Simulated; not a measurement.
# Run report: C2H4AlF, single-point calculation

C2H4AlF, computed with PBE/def2-SVP, RKS.

The geometry was optimised with PBE0/def2-SVP.

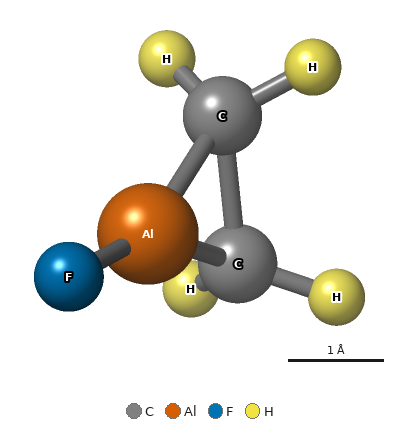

*The input geometry (ball-and-stick view, seen at a tilt). Sticks mark near contacts.*

## The input
```yaml
crystal:
  periodic: [false, false, false]
  atoms:
    - {symbol: C, position_ang: [-0.227684, 1.084308, -0.335794]}
    - {symbol: Al, position_ang: [-0.424061, -0.672786, -1.007597]}
    - {symbol: C, position_ang: [0.522872, -0.072428, 0.515649]}
    - {symbol: F, position_ang: [-0.972094, -1.815090, -2.075634]}
    - {symbol: H, position_ang: [0.452697, 1.821586, -0.786098]}
    - {symbol: H, position_ang: [-1.017428, 1.612698, 0.217552]}
    - {symbol: H, position_ang: [1.617644, 0.026817, 0.542226]}
    - {symbol: H, position_ang: [0.146055, -0.191707, 1.541797]}
basis:
  gaussian:
    orbitals: def2-SVP
hamiltonian:
  xc: pbe
```

Run as:
```bash
dft run in.yaml --threads 1 --pin off --max-ram 3480MiB --events-out events.jsonl --progress --plain --runs-dir runs
```

## Log
```
Functional definition: PBE
  name "PBE"
  parameter kappa = 0.804
  parameter beta = 0.06672455060314922
  exchange = pbe_x(kappa = kappa, mu = beta*pi^2/3)
  correlation = pbe_c(beta = beta)
889 factors; their error is unknown
mean field evaluation 1: about -11423.3593 eV, gradient 7.6e1 eV
mean field evaluation 2: about -11370.9996 eV, gradient 1.4e2 eV
mean field evaluation 4: about -11437.0860 eV, gradient 2.3e1 eV
mean field evaluation 8: about -11438.0226 eV, gradient 1.1e-1 eV
mean field evaluation 16: about -11437.9723 eV, gradient 8.4e-5 eV
mean field -11437.97232734 eV, -420.3377300936 hartree, gradient 8.4e-5 eV, S^2 0.000000; 0 other end points of the search recorded, 0 dependent functions left out
reference -11437.97236508 eV, -420.3377314805 hartree; 19, 19 occupied and 61, 61 virtual orbitals, 889 factors
Total energy: -11437.97236508 eV, -420.3377314805 hartree
```

## Summary

```json
{"quantity": "outcome", "value": "converged"}
{"quantity": "total energy", "value": "−420.337731 hartree"}
{"quantity": "basis functions", "value": "80"}
{"quantity": "SCF solution under orbital rotations", "value": "stable"}
{"quantity": "hardware", "value": "1 thread of Arm Neoverse V1, 24 GiB of memory available, shared host"}
{"quantity": "wall time", "value": "1.7 s"}
{"quantity": "peak memory", "value": "0.099 GiB"}
```
